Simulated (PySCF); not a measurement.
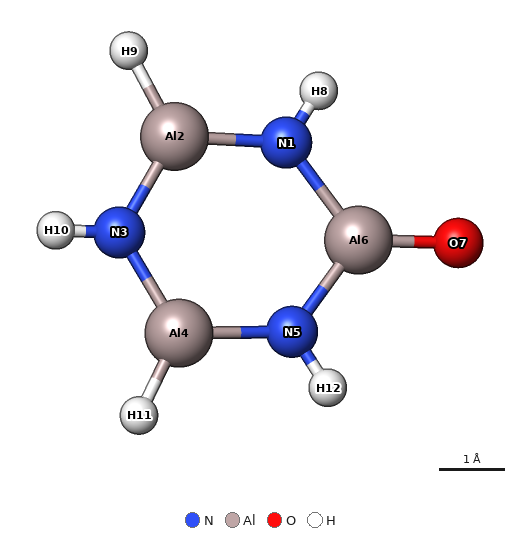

*The input geometry (ball-and-stick view, seen at a tilt; atoms are numbered from 1 in the order of the input). Sticks mark near contacts.*

## Al₃N₃H₅O: geometry relaxation

The run: geometry relaxation of Al₃N₃H₅O, multiplicity 2, SMILES [O][Al]1[NH][AlH][NH][AlH][NH]1. Method and program: PBE0-D3(BJ)/def2-SVP geometry optimisation, gas phase (PySCF 2.14.0).

The input:
```
{"job": {"xc": "PBE0", "basis": "def2-SVP", "d3": "d3bj", "grid": 2, "kind": "geom", "shake": 0.01}, "charge": 0, "multiplicity": 2}
N     -1.238289    -0.942274     0.734323
Al    -0.049483    -1.803880    -0.264622
N      1.281744    -0.870865    -1.047845
Al     1.386356     0.926405    -0.789650
N      0.077216     1.699230     0.207876
Al    -1.349460     0.903865     1.078462
O     -2.444656     1.639561     1.967999
H     -2.004439    -1.424359     1.167145
H     -0.168260    -3.303106    -0.418703
H      2.005643    -1.345248    -1.590489
H      2.441441     1.777762    -1.396665
H      0.100677     2.715325     0.369170
```

The first line tells a small driver script what to run in PySCF; the rest is the geometry in Å.

Hardware: 1 CPU thread, shared host.

Launched with:
```bash
OMP_NUM_THREADS=1 python <driver script> task.json out
```

Output:
```
step   0  E = -968.91241930  max force = 0.102216
step   1  E = -968.93945106  max force = 0.019822
step   2  E = -968.94150212  max force = 0.010436
step   3  E = -968.94197047  max force = 0.002514
step   4  E = -968.94203266  max force = 0.000747
step   5  E = -968.94204232  max force = 0.000551
step   6  E = -968.94204557  max force = 0.000507
step   7  E = -968.94204759  max force = 0.000484
step   8  E = -968.94204674  max force = 0.000468
step   9  E = -968.94204703  max force = 0.000682
step  10  E = -968.94205066  max force = 0.000431
optimisation converged
```

Trajectory as extended XYZ (Å, eV, eV/Å), 11 frames, from step=0 to step=10:
```
12
Properties=species:S:1:pos:R:3:forces:R:3 step=0 energy=-26365.44986
N    -1.2383   -0.9423    0.7343   -0.1130   2.3434   0.3601
Al   -0.0495   -1.8039   -0.2646    0.3835   0.6472  -0.1255
N     1.2817   -0.8709   -1.0478   -0.2500   0.6135   0.3795
Al    1.3864    0.9264   -0.7896   -1.4070  -1.0035   0.6629
N     0.0772    1.6992    0.2079   -0.8108  -0.0640   0.6207
Al   -1.3495    0.9039    1.0785    5.2561  -3.8512  -4.2311
O    -2.4447    1.6396    1.9680   -3.7880   2.5234   3.0453
H    -2.0044   -1.4244    1.1671   -0.4408  -0.6400   0.2192
H    -0.1683   -3.3031   -0.4187   -0.0455  -1.1760  -0.1695
H     2.0056   -1.3453   -1.5905   -0.2122   0.0965   0.1243
H     2.4414    1.7778   -1.3967    1.2205   0.8910  -0.6629
H     0.1007    2.7153    0.3692    0.2072  -0.3802  -0.2230
12
Properties=species:S:1:pos:R:3:forces:R:3 step=1 energy=-26366.18543
N    -1.2639   -0.9670    0.7480   -0.0472   0.4451   0.0131
Al   -0.0803   -1.8600   -0.2520    0.0816   0.3653   0.0488
N     1.1871   -0.8013   -0.9659    0.1008  -0.0070   0.0183
Al    1.3892    0.9771   -0.7854   -0.5985  -0.1935   0.2478
N     0.0970    1.7502    0.2001   -0.0873  -0.2717   0.0770
Al   -1.2222    0.8148    0.9776    1.0193  -0.6472  -0.7744
O    -2.3993    1.6081    1.9318   -0.9951   0.6338   0.7783
H    -2.0470   -1.4369    1.1950    0.0301  -0.0974  -0.0081
H    -0.1496   -3.4070   -0.4526    0.0348  -0.3115  -0.0869
H     1.9105   -1.2704   -1.5074    0.0069  -0.0343  -0.0461
H     2.5182    1.8106   -1.4436    0.4146   0.1841  -0.2161
H     0.0984    2.7542    0.3715    0.0401  -0.0656  -0.0519
12
Properties=species:S:1:pos:R:3:forces:R:3 step=2 energy=-26366.24125
N    -1.2608   -0.9367    0.7435   -0.0984   0.1399   0.0345
Al   -0.0658   -1.8331   -0.2486   -0.0126  -0.0220   0.0164
N     1.2154   -0.8151   -0.9842    0.0622  -0.0106   0.0183
Al    1.3729    0.9606   -0.7893   -0.1156   0.0458   0.0355
N     0.0840    1.7153    0.2083   -0.0568  -0.0288   0.0680
Al   -1.2493    0.8303    1.0003    0.5366  -0.3201  -0.4059
O    -2.4503    1.6375    1.9627   -0.4466   0.2853   0.3425
H    -2.0351   -1.4277    1.1840    0.0384  -0.1323  -0.0241
H    -0.1380   -3.3999   -0.4515    0.0112  -0.0388  -0.0146
H     1.9357   -1.2867   -1.5297   -0.0632   0.0120   0.0155
H     2.5299    1.8090   -1.4487    0.0723   0.0129  -0.0313
H     0.0996    2.7190    0.3701    0.0725   0.0568  -0.0548
12
Properties=species:S:1:pos:R:3:forces:R:3 step=3 energy=-26366.25399
N    -1.2649   -0.9379    0.7404   -0.0635   0.0598   0.0247
Al   -0.0644   -1.8370   -0.2440   -0.0189  -0.0740  -0.0043
N     1.2116   -0.8103   -0.9734    0.0225   0.0013   0.0194
Al    1.3648    0.9663   -0.7874    0.0840   0.0603  -0.0513
N     0.0847    1.7249    0.2129   -0.0547   0.0199   0.0601
Al   -1.2446    0.8288    0.9967    0.1292  -0.0935  -0.1085
O    -2.4680    1.6405    1.9635   -0.1156   0.0706   0.0852
H    -2.0310   -1.4465    1.1771    0.0365  -0.0411  -0.0151
H    -0.1260   -3.4099   -0.4558    0.0036   0.0545   0.0113
H     1.9263   -1.2808   -1.5244    0.0013  -0.0051  -0.0191
H     2.5404    1.8035   -1.4538   -0.0498  -0.0425   0.0276
H     0.1093    2.7310    0.3650    0.0255  -0.0101  -0.0300
12
Properties=species:S:1:pos:R:3:forces:R:3 step=4 energy=-26366.25568
N    -1.2695   -0.9384    0.7395   -0.0200   0.0256   0.0004
Al   -0.0629   -1.8338   -0.2418    0.0009  -0.0374  -0.0121
N     1.2158   -0.8084   -0.9700    0.0096   0.0028   0.0150
Al    1.3676    0.9691   -0.7862    0.0384   0.0147  -0.0208
N     0.0839    1.7235    0.2153   -0.0209   0.0013   0.0265
Al   -1.2476    0.8272    0.9946    0.0020   0.0037  -0.0074
O    -2.4799    1.6419    1.9612    0.0015  -0.0006  -0.0054
H    -2.0289   -1.4576    1.1748    0.0182  -0.0169  -0.0049
H    -0.1208   -3.4042   -0.4532   -0.0012   0.0175   0.0083
H     1.9271   -1.2793   -1.5256   -0.0050  -0.0013  -0.0059
H     2.5422    1.8023   -1.4528   -0.0300  -0.0152   0.0169
H     0.1114    2.7301    0.3612    0.0066   0.0060  -0.0107
12
Properties=species:S:1:pos:R:3:forces:R:3 step=5 energy=-26366.25595
N    -1.2687   -0.9375    0.7355   -0.0087   0.0051  -0.0018
Al   -0.0606   -1.8358   -0.2420    0.0062   0.0095  -0.0041
N     1.2188   -0.8083   -0.9667    0.0058  -0.0023   0.0090
Al    1.3678    0.9697   -0.7823    0.0036  -0.0057  -0.0038
N     0.0825    1.7252    0.2175   -0.0006   0.0005   0.0050
Al   -1.2505    0.8278    0.9919   -0.0283   0.0128   0.0176
O    -2.4876    1.6413    1.9562    0.0253  -0.0172  -0.0249
H    -2.0242   -1.4619    1.1709   -0.0006  -0.0085   0.0032
H    -0.1180   -3.4050   -0.4503   -0.0022  -0.0023   0.0043
H     1.9286   -1.2780   -1.5251   -0.0008   0.0039  -0.0023
H     2.5394    1.8026   -1.4483   -0.0018   0.0044   0.0025
H     0.1107    2.7324    0.3597    0.0023  -0.0001  -0.0047
12
Properties=species:S:1:pos:R:3:forces:R:3 step=6 energy=-26366.25603
N    -1.2705   -0.9387    0.7337    0.0016   0.0010  -0.0060
Al   -0.0582   -1.8346   -0.2410    0.0056   0.0093  -0.0014
N     1.2227   -0.8075   -0.9639   -0.0002  -0.0008   0.0078
Al    1.3694    0.9706   -0.7798   -0.0124  -0.0090   0.0045
N     0.0812    1.7244    0.2182    0.0056  -0.0024  -0.0022
Al   -1.2537    0.8267    0.9889   -0.0261   0.0128   0.0179
O    -2.4933    1.6402    1.9490    0.0184  -0.0124  -0.0199
H    -2.0239   -1.4664    1.1688    0.0000  -0.0001   0.0010
H    -0.1148   -3.4038   -0.4468   -0.0004  -0.0093   0.0012
H     1.9319   -1.2765   -1.5238   -0.0002   0.0016   0.0010
H     2.5385    1.8062   -1.4444    0.0098   0.0100  -0.0032
H     0.1089    2.7319    0.3582   -0.0019  -0.0007  -0.0006
12
Properties=species:S:1:pos:R:3:forces:R:3 step=7 energy=-26366.25609
N    -1.2721   -0.9404    0.7283    0.0074  -0.0108  -0.0051
Al   -0.0523   -1.8346   -0.2390    0.0011   0.0124   0.0049
N     1.2301   -0.8058   -0.9567   -0.0004  -0.0022  -0.0019
Al    1.3715    0.9728   -0.7744   -0.0249  -0.0093   0.0127
N     0.0777    1.7232    0.2190    0.0104   0.0011  -0.0092
Al   -1.2610    0.8250    0.9824   -0.0037   0.0008   0.0027
O    -2.5068    1.6376    1.9328   -0.0022   0.0006  -0.0045
H    -2.0226   -1.4731    1.1626   -0.0040   0.0083   0.0000
H    -0.1068   -3.4045   -0.4399    0.0031  -0.0086  -0.0021
H     1.9394   -1.2729   -1.5179    0.0041  -0.0017   0.0040
H     2.5377    1.8140   -1.4360    0.0155   0.0084  -0.0060
H     0.1036    2.7313    0.3556   -0.0064   0.0009   0.0044
12
Properties=species:S:1:pos:R:3:forces:R:3 step=8 energy=-26366.25607
N    -1.2741   -0.9431    0.7208    0.0168  -0.0148  -0.0047
Al   -0.0435   -1.8347   -0.2355   -0.0056  -0.0006   0.0085
N     1.2409   -0.8043   -0.9469   -0.0070   0.0022  -0.0064
Al    1.3725    0.9752   -0.7664   -0.0111   0.0039   0.0086
N     0.0718    1.7234    0.2195    0.0097  -0.0039  -0.0138
Al   -1.2710    0.8226    0.9726    0.0149  -0.0098  -0.0114
O    -2.5265    1.6334    1.9089   -0.0241   0.0137   0.0123
H    -2.0224   -1.4804    1.1531   -0.0072   0.0144  -0.0018
H    -0.0936   -3.4059   -0.4309    0.0060  -0.0027  -0.0034
H     1.9524   -1.2689   -1.5074    0.0048  -0.0010   0.0097
H     2.5374    1.8230   -1.4234    0.0115   0.0009  -0.0041
H     0.0944    2.7320    0.3527   -0.0088  -0.0023   0.0064
12
Properties=species:S:1:pos:R:3:forces:R:3 step=9 energy=-26366.25607
N    -1.2757   -0.9459    0.7142    0.0156  -0.0178   0.0026
Al   -0.0359   -1.8357   -0.2318   -0.0083  -0.0055   0.0097
N     1.2491   -0.8020   -0.9370   -0.0039   0.0018  -0.0124
Al    1.3742    0.9783   -0.7599   -0.0007   0.0092   0.0058
N     0.0661    1.7233    0.2181    0.0038   0.0020  -0.0147
Al   -1.2798    0.8203    0.9631    0.0303  -0.0170  -0.0234
O    -2.5443    1.6297    1.8868   -0.0351   0.0203   0.0209
H    -2.0243   -1.4848    1.1439   -0.0089   0.0144  -0.0043
H    -0.0800   -3.4080   -0.4237    0.0071   0.0047  -0.0029
H     1.9645   -1.2649   -1.4938    0.0073  -0.0032   0.0097
H     2.5400    1.8301   -1.4125    0.0012  -0.0082   0.0011
H     0.0844    2.7321    0.3497   -0.0084  -0.0007   0.0078
12
Properties=species:S:1:pos:R:3:forces:R:3 step=10 energy=-26366.25617
N    -1.2756   -0.9461    0.7137    0.0123  -0.0149   0.0047
Al   -0.0355   -1.8362   -0.2314   -0.0056  -0.0041   0.0078
N     1.2492   -0.8018   -0.9360   -0.0029   0.0014  -0.0123
Al    1.3742    0.9787   -0.7595    0.0039   0.0077   0.0029
N     0.0656    1.7237    0.2176    0.0013   0.0031  -0.0124
Al   -1.2801    0.8201    0.9620    0.0185  -0.0103  -0.0158
O    -2.5460    1.6296    1.8854   -0.0222   0.0122   0.0121
H    -2.0251   -1.4839    1.1433   -0.0092   0.0109  -0.0041
H    -0.0779   -3.4085   -0.4239    0.0056   0.0054  -0.0017
H     1.9653   -1.2648   -1.4919    0.0072  -0.0026   0.0092
H     2.5412    1.8292   -1.4122   -0.0023  -0.0086   0.0032
H     0.0829    2.7325    0.3497   -0.0066  -0.0001   0.0065
```

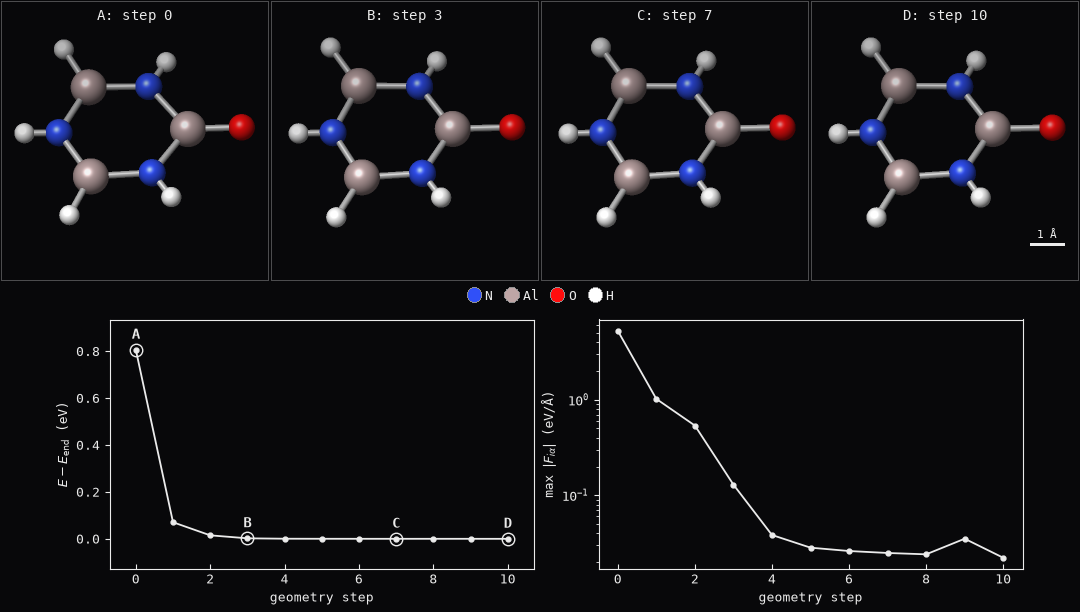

*Frames of the relaxation (ball-and-stick view, seen at a tilt) above the curves, on which the letters mark them (steps are counted from 0).*

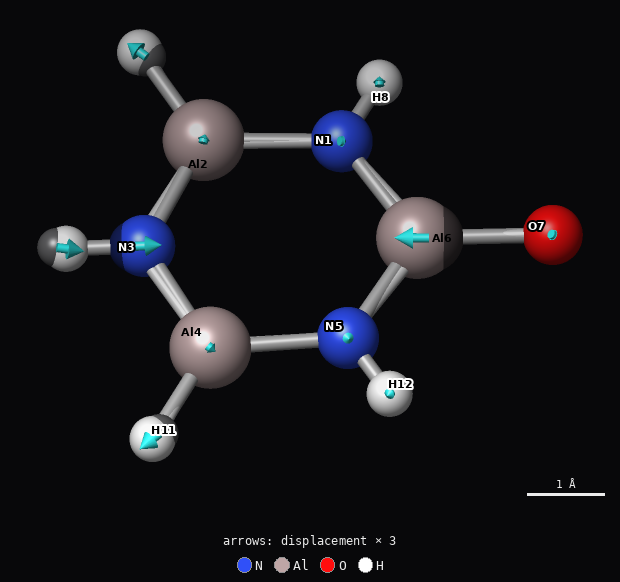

*Start (faint) and end (solid) with the displacements as teal arrows, magnified 3 times (ball-and-stick view, seen at a tilt). The two geometries are laid on each other by the best rigid fit.*

The largest move after the best rigid fit is that of Al6, 0.15 Å. Largest moves by element: Al 0.15 Å, H 0.12 Å, N 0.12 Å, O 0.03 Å. Among the contacts that change: Al6–O7 1.591 → 1.764 Å, Al4–H11 1.485 → 1.585 Å, N1–Al6 1.881 → 1.784 Å, Al2–H9 1.512 → 1.585 Å. Among the angles that change: N1–Al6–N5 106.9° → 116.2°, Al6–N1–H8 110.3° → 117.6°, Al2–N3–Al4 119.5° → 125.7°. After 10 geometry steps the energy has fallen by 0.806 eV. Largest force component: 5.3 eV/Å at the start, 0.022 eV/Å at the end. (Atoms are counted from 1 in the order of the input.)

Summary:

```tsv
quantity	value
outcome	converged
total energy	−968.942051 hartree
⟨S²⟩	0.753
dipole moment	1.63 D
point group	C2v
wall time	3.1 min
peak memory	0.69 GiB
```

Hardware used: one thread of Intel Xeon 6975P-C. The machine was shared with other jobs.
